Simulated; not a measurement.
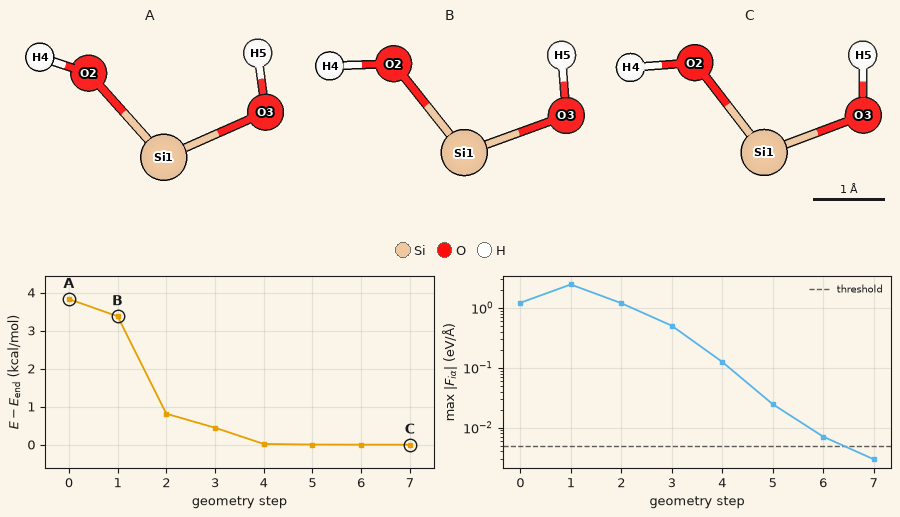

Frames of a relaxation of SiH₂O₂, marked on the history of the run. A ball-and-stick model, seen at a tilt.

It is one of the separated products of a reaction.

Method: RKS PBE0-D4/def2-TZVP. Settings: force threshold 0.005 eV/Å; at most 200 steps.

Describe the path.

Answer. After 7 geometry steps the energy has fallen by 3.83 kcal/mol. Largest force component: 1.2 eV/Å at the start, 0.003 eV/Å at the end. O2 moves most after the best rigid fit: 0.27 Å. Largest moves by element: O 0.27 Å, H 0.24 Å, Si 0.07 Å. Near-neighbour distances that change, for instance: Si1–O2 1.708 → 1.663 Å, Si1–O3 1.686 → 1.642 Å. Among the angles between lasting bonds that change: Si1–O3–H5 113.3° → 117.5°, Si1–O2–H4 113.3° → 116.1°. Among other motions, groups turn about Si1–O2 by about 40°. From step 0 to 1: H4 moves most (0.20 Å), energy −0.45 kcal/mol. From step 1 to 7: O2 moves most (0.11 Å), energy −3.38 kcal/mol.

| step | E − E(0), kcal/mol | largest force component, eV/Å |
| --- | --- | --- |
| 0 | 0.00 | 1.2176 |
| 1 | -0.45 | 2.4615 |
| 2 | -3.01 | 1.1990 |
| 3 | -3.38 | 0.5051 |
| 4 | -3.81 | 0.1257 |
| 5 | -3.83 | 0.0247 |
| 6 | -3.83 | 0.0071 |
| 7 | -3.83 | 0.0030 |

Timing: the PBE0-D4/def2-TZVP relaxation behind this (5 atoms in its input) took 3.5 s of wall time on 8 threads of Arm Neoverse V1. Command: `dft run in.yaml --threads 8 --pin off --events-out ev --progress --plain --max-ram 19148MiB`. The host was shared with other jobs. The program was a development build.
